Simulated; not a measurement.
A series of calculations on C$_{2}$H$_{4}$O$_{2}$S

### Relaxation

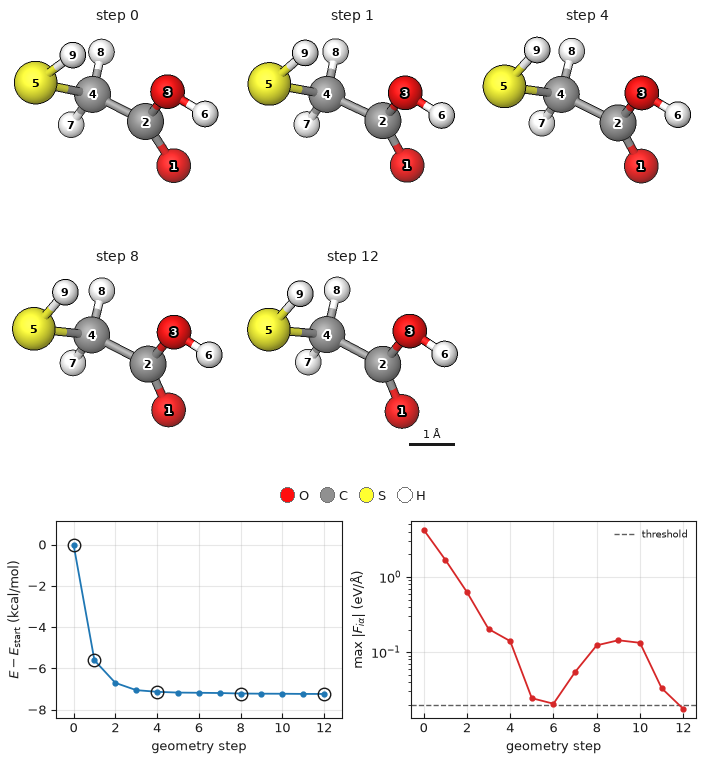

Frames of a relaxation of C₂H₄O₂S, marked on the history of the run. The picture is a ball-and-stick view, seen from a free direction.

The run was meant to prepare an end point of a later path (hydrogen shift) calculation, from a guessed geometry; whether the relaxed structure still is that end point isn't judged here.

The calculation used RKS PBE/def2-SVP. (no spin polarisation; force threshold 0.02 eV/Å; at most 50 steps)

Q: What happens along the run?

A: Over 12 geometry steps the energy falls by 7.23 kcal/mol. Largest force component: 4.3 eV/Å at the start, 0.018 eV/Å at the end. The largest move after the best rigid fit is that of O1, 0.22 Å. Largest moves by element: O 0.22 Å, H 0.18 Å, S 0.14 Å, C 0.07 Å. Among the contacts that change: C2–C4 1.441 → 1.517 Å, O1–C2 1.286 → 1.214 Å, O3–H6 1.014 → 0.982 Å, C4–H8 1.093 → 1.109 Å. Bond angles that change, for instance: O1–C2–O3 120.7° → 123.2°, C2–C4–H8 112.3° → 110.3°. From step 0 to 1: H9 moves most (0.08 Å), energy −5.61 kcal/mol. From step 1 to 4: H9 moves most (0.10 Å), energy −1.52 kcal/mol. From step 4 to 8: O1 moves most (0.11 Å), energy −0.08 kcal/mol. From step 8 to 12: O1 moves most (0.07 Å), energy −0.02 kcal/mol.

### Relaxation

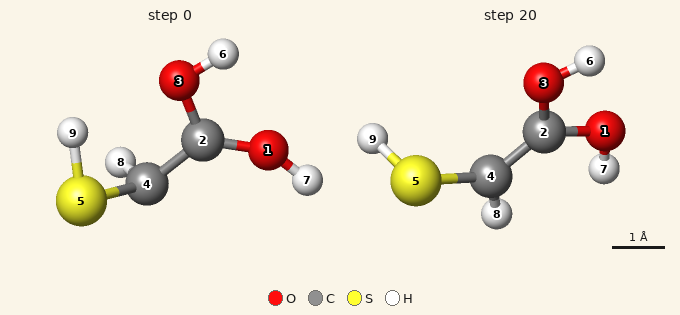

The structure of C$_{2}$H$_{4}$O$_{2}$S before (left) and after (right) a relaxation, at one scale.

A ball-and-stick model, seen at a tilt.

The run was meant to prepare an end point of a later path (hydrogen shift) calculation, from a guessed geometry; whether the relaxed structure still is that end point isn't judged here.

Theory: RKS PBE/def2-SVP.

Input file:
```yaml
crystal:
  periodic: [false, false, false]
  atoms:
    - { symbol: O, position_ang: [1.3522, -1.3997, 0.6694] }
    - { symbol: C, position_ang: [0.6514, -0.4099, 0.2418] }
    - { symbol: O, position_ang: [1.0984, 0.8505, 0.3669] }
    - { symbol: C, position_ang: [-0.574, -0.4778, -0.5133] }
    - { symbol: S, position_ang: [-1.8862, 0.6394, 0.1561] }
    - { symbol: H, position_ang: [1.9738, 0.7463, 0.8672] }
    - { symbol: H, position_ang: [1.46607, -2.37187, 0.81778] }
    - { symbol: H, position_ang: [-0.4243, -0.2378, -1.5686] }
    - { symbol: H, position_ang: [-1.0939, 1.7495, 0.1999] }
basis:
  gaussian: { orbitals: def2-SVP }
hamiltonian:
  xc: pbe
relax:
  f_tol: 0.02
  max_steps: 50
output:
  orbitals: {}
```

Launched with:
```bash
dft run input.yaml --threads 2 --pin off --max-ram 3072MiB --backend cpu --events-out ev --progress --plain --runs-dir out
```

### Describe what moved and what it gained.

After 17 accepted moves (20 points after the start) the energy has fallen by 3.199 eV. Largest force component: 3.9 eV/Å at the start, 0.011 eV/Å at the end. The line search rejected the trial steps at points 9, 15, 17 of the run, counted from 0. H8 moves most after the best rigid fit: 1.28 Å. By element the largest moves are H 1.28 Å, O 0.76 Å, C 0.42 Å, S 0.41 Å. Among the contacts that change: C4–S5 1.849 → 1.765 Å, C2–C4 1.441 → 1.363 Å, O1–C2 1.286 → 1.361 Å, O3–H6 1.014 → 0.978 Å. Among the angles between lasting bonds that change: C2–O1–H7 150.3° → 108.5°, O3–C2–C4 112.1° → 124.2°, S5–C4–H8 108.3° → 119.1°. Cost: 23 s on 2 threads of Intel(R) Xeon(R) Platinum 8488C (Sapphire Rapids) (shared host), peak memory 0.14 GiB.

### Path

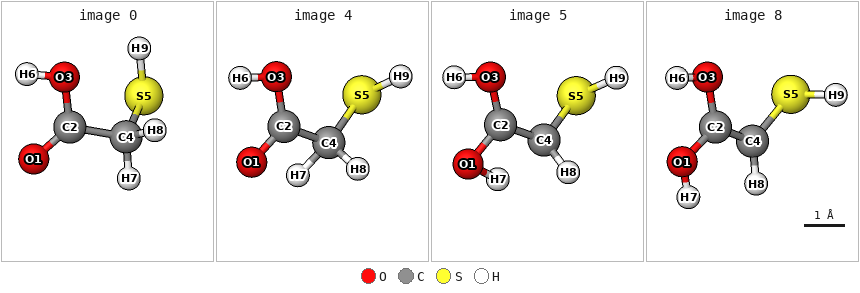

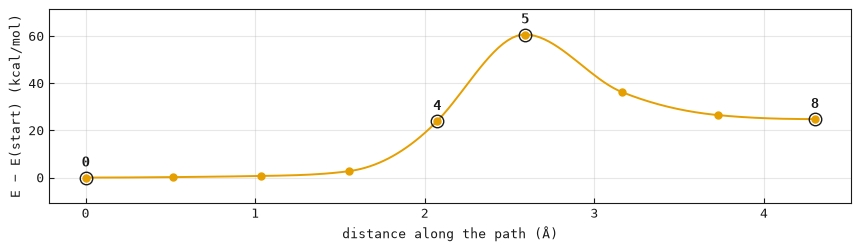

A search for the minimum-energy path of C2H4O2S by the nudged elastic band. Images are numbered from 0 (start) to 8 (end). The picture is a ball-and-stick view, seen at a tilt.

Level of theory: RKS PBE/def2-SVP. Run with 7 movable images; climbing image; force threshold 0.05 eV/Å; iteration limit 60; starting path through a guess of the saddle point.

> Read off the barrier and say what moves.

The energy climbs by 60.7 kcal/mol to image 5 and then falls by 35.9 kcal/mol, so the end point sits at +24.8 kcal/mol. A hydrogen atom shifts from one atom to another. Breaking: C4–H7 (1.10 → 1.53 at the top → 2.45 Å). Forming: O1–H7 (2.57 → 1.27 at the top → 0.98 Å). The band converged in 14 iterations. The largest component of the band force went from 13 to 0.049 eV/Å. The climbing image converged on the top of the path. Its vibrational analysis gives one imaginary mode (1838i cm⁻¹), as a transition state must have.
